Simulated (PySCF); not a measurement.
# IrF₆: ligand-field states

What do calculations give for the ligand-field states of IrF₆?

Computed with PySCF 2.14.0 and routines of our own; the level stands in each step. Atoms count from 0.

## 1. The system as given

7 atoms, charge 0, states of the metal's open shell are computed; geometry from: model start, shaken.

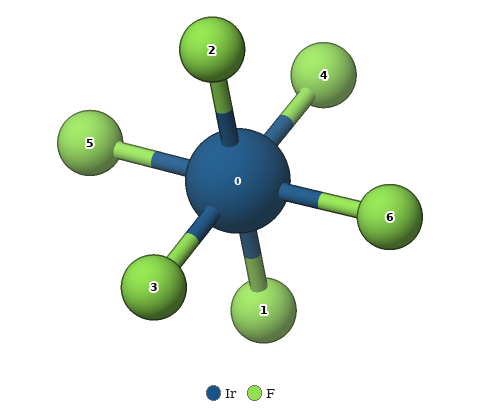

The starting geometry (iridium blue, fluorine green); sticks join atoms by distance alone.

## 2. Geometry optimisation at PBE0-D3(BJ)/def2-TZVP

The job: settings as JSON, then the geometry in Å.

```
{"job": {"xc": "PBE0", "basis": "def2-TZVP", "d3": "d3bj", "grid": 1, "maxiter": 45, "kind": "geom"}, "charge": 0, "metal": "Ir", "open_shell": "d3"}
Ir     0.000020     0.004480    -0.004110
F     -0.013360    -0.006820     1.905130
F      0.000900     0.020100    -1.927380
F      1.910690     0.007350     0.005350
F     -1.918420    -0.013960    -0.000440
F      0.010430     1.899840    -0.006860
F     -0.028520    -1.939340    -0.027630
```

Run with:

```bash
$ OMP_NUM_THREADS=1 python lf_run.py task.json out
```

This one command runs all jobs of the session in turn.

What it wrote:

```text
step   0  E = -703.02942383  max force = 0.056619
step   1  E = -703.05246551  max force = 0.016021
step   2  E = -703.05383117  max force = 0.004310
step   3  E = -703.05338072  max force = 0.006780
step   4  E = -703.05442883  max force = 0.001285
step   5  E = -703.05443866  max force = 0.000364
step   6  E = -703.05443563  max force = 0.000634
step   7  E = -703.05444303  max force = 0.000057
optimisation converged
```

Wall time 3.7 min (1 thread of Arm Neoverse V2, shared host); peak memory 0.96 GiB.

Relaxation path: (the energy doesn't fall at every step)

```
step  energy from step 0 (eV)  largest force component (eV/Å)
   0                   0.0000                          2.9115
   1                  -0.6270                          0.8238
   2                  -0.6642                          0.2216
   3                  -0.6519                          0.3486
   4                  -0.6804                          0.0661
   5                  -0.6807                          0.0187
   6                  -0.6806                          0.0326
   7                  -0.6808                          0.0029
```

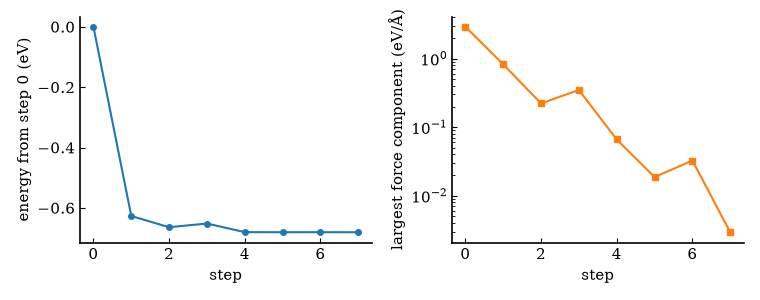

Energy and largest force along the relaxation.

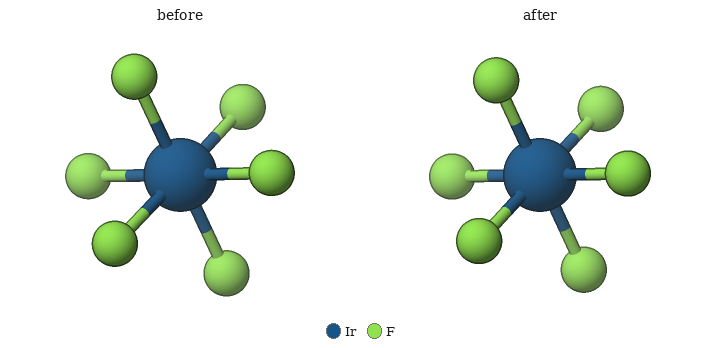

Before and after, at one scale.

Close pairs (by a distance rule), those that changed most:

```
  bond  before (Å)  after (Å)  change (Å)
Ir0–F6       1.944      1.833      -0.111
Ir0–F2       1.923      1.833      -0.090
Ir0–F4       1.919      1.833      -0.085
Ir0–F3       1.911      1.833      -0.077
Ir0–F1       1.909      1.833      -0.076
Ir0–F5       1.895      1.833      -0.062
```

The final coordinates are the input of the step that follows.

```
                         at the end point                value
  point group (found at 0.08 Å tolerance)                   Oh
rotational constants (GHz, main isotopes)  1.979, 1.978, 1.978
                        dipole moment (D)                 0.00
                                     ⟨S²⟩                3.758
```

## 3. Ligand-field states: state-averaged CASSCF

The job: settings as JSON, then the geometry in Å.

```
{"job": {"kind": "lf", "basis": {"metal": "x2c-TZVPall", "ligand": "x2c-SVPall"}, "nevpt": true}, "charge": 0, "metal": "Ir", "open_shell": "d3"}
Ir     0.000000     0.000000     0.000000
F      1.833443    -0.000000    -0.000000
F     -1.833443     0.000000     0.000000
F      0.000000     1.833443     0.000000
F     -0.000000    -1.833443    -0.000000
F      0.000000    -0.000000     1.833443
F     -0.000000     0.000000    -1.833443
```

Method: state-averaged CASSCF of the metal d shell, SC-NEVPT2 on the averaged canonical orbitals, state-interaction spin-orbit coupling.

What it wrote:

```text
basis functions 165, electrons 131, active (3e, 5o)
stage 1: DIIS on the effective Fock matrix, level shift 0.30
cycle   1  E = -18420.9506681849  dE = -1.842e+04  max|g| = 9.889e-01
cycle   2  E = -18420.0976059523  dE =  8.531e-01  max|g| = 9.335e-01
cycle   3  E = -18422.2427513111  dE = -2.145e+00  max|g| = 7.032e-01
cycle   4  E = -18422.5846186519  dE = -3.419e-01  max|g| = 4.444e-01
cycle   5  E = -18422.7022476699  dE = -1.176e-01  max|g| = 2.739e-01
cycle   6  E = -18422.7651464344  dE = -6.290e-02  max|g| = 6.457e-02
cycle   7  E = -18422.7718612857  dE = -6.715e-03  max|g| = 2.166e-02
cycle   8  E = -18422.7727886348  dE = -9.273e-04  max|g| = 1.293e-02
cycle   9  E = -18422.7729708861  dE = -1.823e-04  max|g| = 7.839e-03
cycle  10  E = -18422.7730100082  dE = -3.912e-05  max|g| = 5.016e-03
cycle  11  E = -18422.7730321505  dE = -2.214e-05  max|g| = 2.366e-03
cycle  12  E = -18422.7730366183  dE = -4.468e-06  max|g| = 1.227e-03
cycle  13  E = -18422.7730375861  dE = -9.678e-07  max|g| = 9.552e-04
cycle  14  E = -18422.7730381097  dE = -5.236e-07  max|g| = 5.015e-04
cycle  15  E = -18422.7730382341  dE = -1.243e-07  max|g| = 3.130e-04
cycle  16  E = -18422.7730382805  dE = -4.640e-08  max|g| = 1.945e-04
cycle  17  E = -18422.7730382975  dE = -1.709e-08  max|g| = 1.246e-04
cycle  18  E = -18422.7730383046  dE = -7.061e-09  max|g| = 7.898e-05
cycle  19  E = -18422.7730383074  dE = -2.838e-09  max|g| = 4.993e-05
cycle  20  E = -18422.7730383086  dE = -1.142e-09  max|g| = 3.132e-05
cycle  21  E = -18422.7730383090  dE = -4.475e-10  max|g| = 1.976e-05
cycle  22  E = -18422.7730383092  dE = -1.783e-10  max|g| = 1.251e-05
cycle  23  E = -18422.7730383093  dE = -7.276e-11  max|g| = 7.909e-06
converged average energy = -18422.7730383093

 mult deg   label        CASSCF/cm-1   NEVPT2/cm-1
   4   1   4A2g                0.0           0.0
   2   2   2Eg             11438.9        9808.1
   2   3   2T1g            13502.2       10030.5
   2   3   2T2g            20476.3       15558.6
   4   3   4T2g            45097.7       43568.1
   4   3   4T1g            53688.0       47869.5
   2   1   2A1g            54499.3       51400.6
   2   3   2T2g            55741.5       51990.4
   2   3   2T1g            56305.1       52699.5
   2   2   2Eg             58429.7       53724.5
   2   3   2T1g            62320.4       55138.6
   2   3   2T2g            65215.9       57092.4
   2   1   2A2g            70351.1       57341.1
   2   2   2Eg             78089.3       63522.4
   4   3   4T1g            90804.1       87885.0
   2   3   2T2g           102169.7       95045.5
   2   3   2T1g            99824.5       95249.9
   2   3   2T1g           106625.5       97257.4
   2   3   2T2g           122641.8      103621.0
   2   2   2Eg            147949.3      139328.9

spin-orbit levels / cm-1
      0.00  x4  4A2g 0.88 2T2g 0.08
   8874.72  x4  2T1g 0.43 2Eg 0.31 2T2g 0.17
  10787.36  x4  2Eg 0.58 2T1g 0.40
  11432.98  x2  2T1g 0.97
  17402.18  x2  2T2g 0.97
  20000.19  x4  2T2g 0.71 2T1g 0.14 2Eg 0.08
  43255.58  x2  4T2g 0.93
  43751.85  x4  4T2g 0.79 4T1g 0.12
  44395.37  x4  4T2g 0.72 4T1g 0.19 2Eg 0.03
  45441.01  x2  4T2g 0.68 4T1g 0.23 2T1g 0.07
  47747.45  x2  4T1g 0.54 4T2g 0.20 2A1g 0.19
  48921.73  x4  4T1g 0.56 2T2g 0.14 2T1g 0.09
  49515.35  x2  4T1g 0.61 2T2g 0.27 2T2g 0.08
  50849.63  x4  4T1g 0.74 4T2g 0.15 2Eg 0.07
  52615.34  x2  2T1g 0.52 2T1g 0.15 2A1g 0.15
  53036.64  x4  2T2g 0.47 4T1g 0.19 2Eg 0.13
  53357.26  x2  2T2g 0.56 4T1g 0.33 2T2g 0.04
  55267.24  x2  2A1g 0.57 2T1g 0.25 4T1g 0.15
  55900.06  x4  2T1g 0.80 4T1g 0.07 2T2g 0.05
  57139.93  x4  2Eg 0.50 2T1g 0.35 4T2g 0.05
```

Run time: 20 s. Hardware: 1 thread of Arm Neoverse V2, shared host; peak memory 0.78 GiB.

Warnings kept with the result: strongly covalent, metal-shell active space is small for this complex.

In short:

```
             quantity      value
spin-orbit constant ζ  3870 cm⁻¹
```

Powder susceptibility:

```
T (K)  χT (cm³ K/mol)  μ(eff)
    2           1.317    3.25
    5           1.317    3.25
   10           1.317    3.25
   20           1.317    3.25
   30           1.318    3.25
   50           1.319    3.25
   75           1.320    3.25
  100           1.321    3.25
  150           1.323    3.25
  200           1.325    3.25
  250           1.327    3.26
  300           1.329    3.26
```

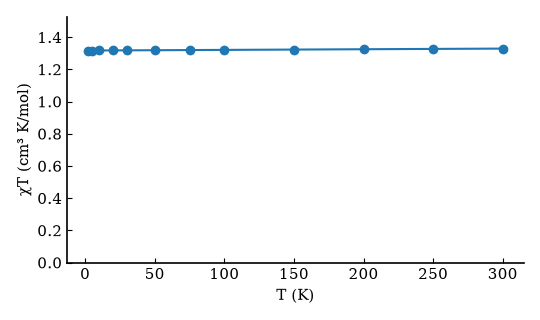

χT against temperature.

The fields below are evaluated on a grid from the run's orbitals.

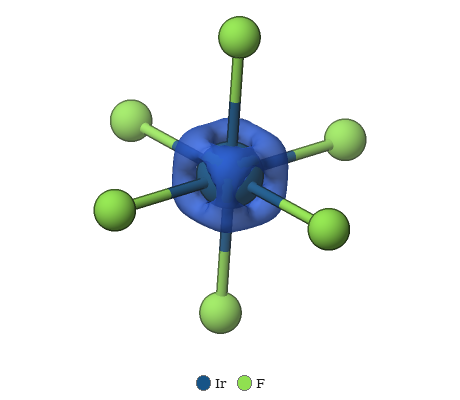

Spin density at ±0.8 e/Å³ (alpha excess blue, beta excess red).

In these pictures sticks join atoms by distance alone, so bonds to metals can be missing or extra.

## 4. Ligand-field states: state-averaged CASSCF (basis x2c-TZVPall)

Settings changed since step 3:

```diff
@@ -1,2 +1,2 @@
-{"job": {"kind": "lf", "basis": {"metal": "x2c-TZVPall", "ligand": "x2c-SVPall"}, "nevpt": true}, "charge": 0, "metal": "Ir", "open_shell": "d3"}
+{"job": {"kind": "lf", "basis": "x2c-TZVPall", "nevpt": true}, "charge": 0, "metal": "Ir", "open_shell": "d3"}
 Ir     0.000000     0.000000     0.000000
```

With the program's defaults for keys left out, this is: state-averaged CASSCF of the metal d shell, SC-NEVPT2 on the averaged canonical orbitals, state-interaction spin-orbit coupling.

What it wrote:

```text
basis functions 267, electrons 131, active (3e, 5o)
stage 1: DIIS on the effective Fock matrix, level shift 0.30
cycle   1  E = -18421.6976212155  dE = -1.842e+04  max|g| = 9.954e-01
cycle   2  E = -18420.8339679837  dE =  8.637e-01  max|g| = 9.163e-01
cycle   3  E = -18422.9829453601  dE = -2.149e+00  max|g| = 5.886e-01
cycle   4  E = -18423.3662174496  dE = -3.833e-01  max|g| = 4.050e-01
cycle   5  E = -18423.4782420382  dE = -1.120e-01  max|g| = 2.652e-01
cycle   6  E = -18423.5365187039  dE = -5.828e-02  max|g| = 7.094e-02
cycle   7  E = -18423.5428807805  dE = -6.362e-03  max|g| = 1.469e-02
cycle   8  E = -18423.5437984251  dE = -9.176e-04  max|g| = 8.408e-03
cycle   9  E = -18423.5439649017  dE = -1.665e-04  max|g| = 5.710e-03
cycle  10  E = -18423.5439940787  dE = -2.918e-05  max|g| = 4.723e-03
cycle  11  E = -18423.5440099324  dE = -1.585e-05  max|g| = 2.271e-03
cycle  12  E = -18423.5440132659  dE = -3.334e-06  max|g| = 1.190e-03
cycle  13  E = -18423.5440141261  dE = -8.602e-07  max|g| = 7.708e-04
cycle  14  E = -18423.5440145322  dE = -4.061e-07  max|g| = 4.734e-04
cycle  15  E = -18423.5440146412  dE = -1.090e-07  max|g| = 2.921e-04
cycle  16  E = -18423.5440146819  dE = -4.064e-08  max|g| = 1.811e-04
cycle  17  E = -18423.5440146969  dE = -1.500e-08  max|g| = 1.152e-04
cycle  18  E = -18423.5440147029  dE = -6.072e-09  max|g| = 7.292e-05
cycle  19  E = -18423.5440147054  dE = -2.467e-09  max|g| = 4.599e-05
cycle  20  E = -18423.5440147064  dE = -9.604e-10  max|g| = 2.909e-05
cycle  21  E = -18423.5440147068  dE = -3.929e-10  max|g| = 1.839e-05
cycle  22  E = -18423.5440147069  dE = -1.419e-10  max|g| = 1.164e-05
cycle  23  E = -18423.5440147070  dE = -8.004e-11  max|g| = 7.373e-06
converged average energy = -18423.5440147070

 mult deg   label        CASSCF/cm-1   NEVPT2/cm-1
   4   1   4A2g                0.0           0.0
   2   2   2Eg             11599.0        9926.2
   2   3   2T1g            13609.1       10153.4
   2   3   2T2g            20674.9       15749.4
   4   3   4T2g            45249.0       43184.0
   4   3   4T1g            53802.0       47405.3
   2   1   2A1g            54780.7       51136.9
   2   3   2T2g            56012.3       51623.3
   2   3   2T1g            56592.0       52368.2
   2   2   2Eg             58734.7       53461.5
   2   3   2T1g            62520.1       54668.7
   2   3   2T2g            65498.6       56703.7
   2   1   2A2g            70516.6       57022.6
   2   2   2Eg             78403.3       63315.4
   4   3   4T1g            91225.9       87174.0
   2   3   2T2g           102529.1       94146.6
   2   3   2T1g           100304.5       94489.4
   2   3   2T1g           107004.9       96348.8
   2   3   2T2g           122853.3      102496.9
   2   2   2Eg            148567.7      137985.7

spin-orbit levels / cm-1
      0.00  x4  4A2g 0.88 2T2g 0.08
   8975.75  x4  2T1g 0.43 2Eg 0.31 2T2g 0.17
  10907.40  x4  2Eg 0.58 2T1g 0.40
  11564.59  x2  2T1g 0.97
  17602.81  x2  2T2g 0.97
  20220.64  x4  2T2g 0.71 2T1g 0.14 2Eg 0.08
  42867.51  x2  4T2g 0.93
  43360.47  x4  4T2g 0.78 4T1g 0.13
  43998.66  x4  4T2g 0.71 4T1g 0.20 2Eg 0.03
  45047.25  x2  4T2g 0.66 4T1g 0.24 2T1g 0.07
  47336.42  x2  4T1g 0.53 4T2g 0.21 2A1g 0.18
  48497.35  x4  4T1g 0.56 2T2g 0.14 2T1g 0.10
  49097.45  x2  4T1g 0.61 2T2g 0.27 2T2g 0.08
  50455.65  x4  4T1g 0.73 4T2g 0.16 2Eg 0.07
  52259.11  x2  2T1g 0.52 2T1g 0.15 2A1g 0.14
  52680.16  x4  2T2g 0.47 4T1g 0.19 2Eg 0.12
  52995.20  x2  2T2g 0.56 4T1g 0.32 2T2g 0.04
  54998.88  x2  2A1g 0.58 2T1g 0.25 4T1g 0.15
  55598.89  x4  2T1g 0.80 4T1g 0.07 2T2g 0.05
  56824.90  x4  2Eg 0.46 2T1g 0.39 4T2g 0.05
```

It took 39 s on 1 thread of Arm Neoverse V2, shared host; peak memory 1.1 GiB.

Warnings kept with the result: strongly covalent, metal-shell active space is small for this complex.

In short:

```
             quantity      value
spin-orbit constant ζ  3893 cm⁻¹
```

Powder susceptibility:

```
T (K)  χT (cm³ K/mol)  μ(eff)
    2           1.313    3.24
   20           1.313    3.24
  100           1.317    3.25
  300           1.325    3.25
```

## 5. Ligand-field states: state-averaged CASSCF (avg hs)

Settings changed since step 4:

```diff
@@ -1,2 +1,2 @@
-{"job": {"kind": "lf", "basis": "x2c-TZVPall", "nevpt": true}, "charge": 0, "metal": "Ir", "open_shell": "d3"}
+{"job": {"kind": "lf", "basis": {"metal": "x2c-TZVPall", "ligand": "x2c-SVPall"}, "nevpt": true, "avg": "hs"}, "charge": 0, "metal": "Ir", "open_shell": "d3"}
 Ir     0.000000     0.000000     0.000000
```

With the program's defaults for keys left out, this is: state-averaged CASSCF of the metal d shell, SC-NEVPT2 on the averaged canonical orbitals, state-interaction spin-orbit coupling.

What it wrote:

```text
basis functions 165, electrons 131, active (3e, 5o)
stage 1: DIIS on the effective Fock matrix, level shift 0.30
cycle   1  E = -18420.9876743017  dE = -1.842e+04  max|g| = 9.889e-01
cycle   2  E = -18420.2205900029  dE =  7.671e-01  max|g| = 8.947e-01
cycle   3  E = -18422.4574256170  dE = -2.237e+00  max|g| = 6.233e-01
cycle   4  E = -18422.6449762243  dE = -1.876e-01  max|g| = 4.530e-01
cycle   5  E = -18422.7483266740  dE = -1.034e-01  max|g| = 2.981e-01
cycle   6  E = -18422.8073670936  dE = -5.904e-02  max|g| = 8.277e-02
cycle   7  E = -18422.8142652984  dE = -6.898e-03  max|g| = 2.008e-02
cycle   8  E = -18422.8152443079  dE = -9.790e-04  max|g| = 1.547e-02
cycle   9  E = -18422.8154888047  dE = -2.445e-04  max|g| = 9.479e-03
cycle  10  E = -18422.8155547000  dE = -6.590e-05  max|g| = 5.332e-03
cycle  11  E = -18422.8155766130  dE = -2.191e-05  max|g| = 3.551e-03
cycle  12  E = -18422.8155847393  dE = -8.126e-06  max|g| = 2.256e-03
cycle  13  E = -18422.8155872762  dE = -2.537e-06  max|g| = 1.497e-03
cycle  14  E = -18422.8155884438  dE = -1.168e-06  max|g| = 9.481e-04
cycle  15  E = -18422.8155888561  dE = -4.123e-07  max|g| = 6.101e-04
cycle  16  E = -18422.8155890211  dE = -1.650e-07  max|g| = 4.005e-04
cycle  17  E = -18422.8155890856  dE = -6.451e-08  max|g| = 2.782e-04
cycle  18  E = -18422.8155891161  dE = -3.052e-08  max|g| = 1.949e-04
cycle  19  E = -18422.8155891321  dE = -1.593e-08  max|g| = 1.321e-04
cycle  20  E = -18422.8155891394  dE = -7.331e-09  max|g| = 8.919e-05
cycle  21  E = -18422.8155891428  dE = -3.361e-09  max|g| = 6.020e-05
cycle  22  E = -18422.8155891443  dE = -1.528e-09  max|g| = 4.068e-05
cycle  23  E = -18422.8155891450  dE = -6.839e-10  max|g| = 2.767e-05
cycle  24  E = -18422.8155891453  dE = -3.092e-10  max|g| = 1.887e-05
cycle  25  E = -18422.8155891454  dE = -1.564e-10  max|g| = 1.292e-05
cycle  26  E = -18422.8155891455  dE = -5.821e-11  max|g| = 8.837e-06
converged average energy = -18422.8155891455

 mult deg   label        CASSCF/cm-1   NEVPT2/cm-1
   4   1   4A2g                0.0           0.0
   2   2   2Eg             11756.5        9973.5
   2   3   2T1g            13709.9       10282.6
   2   3   2T2g            20871.1       15899.2
   4   3   4T2g            45256.9       43929.5
   4   3   4T1g            53858.7       48346.9
   2   1   2A1g            54822.0       51900.1
   2   3   2T2g            56070.3       52390.7
   2   3   2T1g            56725.8       53154.6
   2   2   2Eg             58819.7       54253.0
   2   3   2T1g            62634.7       55651.0
   2   3   2T2g            65688.9       57649.4
   2   1   2A2g            70674.9       58178.1
   2   2   2Eg             78680.3       64408.2
   4   3   4T1g            91195.2       88512.5
   2   3   2T2g           102659.6       95669.4
   2   3   2T1g           100335.6       95899.0
   2   3   2T1g           107138.0       97958.0
   2   3   2T2g           123179.2      104539.9
   2   2   2Eg            148685.6      140080.3

spin-orbit levels / cm-1
      0.00  x4  4A2g 0.88 2T2g 0.08
   9066.99  x4  2T1g 0.41 2Eg 0.32 2T2g 0.17
  10993.36  x4  2Eg 0.56 2T1g 0.41
  11704.94  x2  2T1g 0.97
  17777.01  x2  2T2g 0.97
  20399.50  x4  2T2g 0.71 2T1g 0.14 2Eg 0.08
  43607.82  x2  4T2g 0.93
  44108.00  x4  4T2g 0.79 4T1g 0.12
  44764.61  x4  4T2g 0.72 4T1g 0.19 2Eg 0.03
  45829.92  x2  4T2g 0.68 4T1g 0.22 2T1g 0.07
  48191.16  x2  4T1g 0.54 2A1g 0.19 4T2g 0.19
  49369.74  x4  4T1g 0.56 2T2g 0.14 2T1g 0.10
  49967.32  x2  4T1g 0.59 2T2g 0.28 2T2g 0.09
  51379.06  x4  4T1g 0.74 4T2g 0.15 2Eg 0.07
  53071.84  x2  2T1g 0.53 2T1g 0.14 2A1g 0.14
  53506.31  x4  2T2g 0.47 4T1g 0.20 2Eg 0.12
  53838.26  x2  2T2g 0.55 4T1g 0.34 2T2g 0.04
  55814.93  x2  2A1g 0.58 2T1g 0.24 4T1g 0.16
  56414.05  x4  2T1g 0.81 4T1g 0.08 2T2g 0.04
  57710.27  x4  2Eg 0.51 2T1g 0.35 4T2g 0.05
```

Run time: 17 s. Hardware: 1 thread of Arm Neoverse V2, shared host; peak memory 0.78 GiB.

Warnings kept with the result: strongly covalent, metal-shell active space is small for this complex.

From this job:

```
             quantity      value
spin-orbit constant ζ  3917 cm⁻¹
```

Powder susceptibility:

```
T (K)  χT (cm³ K/mol)  μ(eff)
    2           1.314    3.24
   20           1.315    3.24
  100           1.318    3.25
  300           1.326    3.26
```

## 6. The runs side by side

From the NEVPT2 states (cm⁻¹; the spread is that of the fitted one-electron ligand-field levels):

```
step            setting  ground state   next state  orbital spread  Racah B     ζ  μ(eff), 300 K
   3           as given          4A2g  2Eg at 9808           43020      454  3870           3.26
   4  basis x2c-TZVPall          4A2g  2Eg at 9926           42660      451  3893           3.25
   5             avg hs          4A2g  2Eg at 9974           43278      467  3917           3.26
```

## 7. What came out

```
                                                         quantity                 value
                                                      point group                    Oh
                             rotational constants (main isotopes)  1.98, 1.98, 1.98 GHz
            spin-orbit constant ζ (step 3, state-averaged CASSCF)             3870 cm⁻¹
ground multiplicity, μ(eff) at 300 K (step 3, 6 donors at 1.83 Å)            4, 3.26 μB
ground multiplicity, μ(eff) at 300 K (step 4, 6 donors at 1.83 Å)            4, 3.25 μB
ground multiplicity, μ(eff) at 300 K (step 5, 6 donors at 1.83 Å)            4, 3.26 μB
```

**Reading.** The optimisation took 7 steps and gained 0.681 eV; among the close pairs (by a distance rule), Ir0–F6 changed most, from 1.944 to 1.833 Å. No frequency check was run at this level, so the end point may be a saddle. In step 3, χT goes from 1.32 at 2 K to 1.33 cm³ K/mol at 300 K: nearly flat, so one level governs the whole range. The bonding is strongly covalent, and an active space of the metal's shell alone is small for it, so these values are rough.
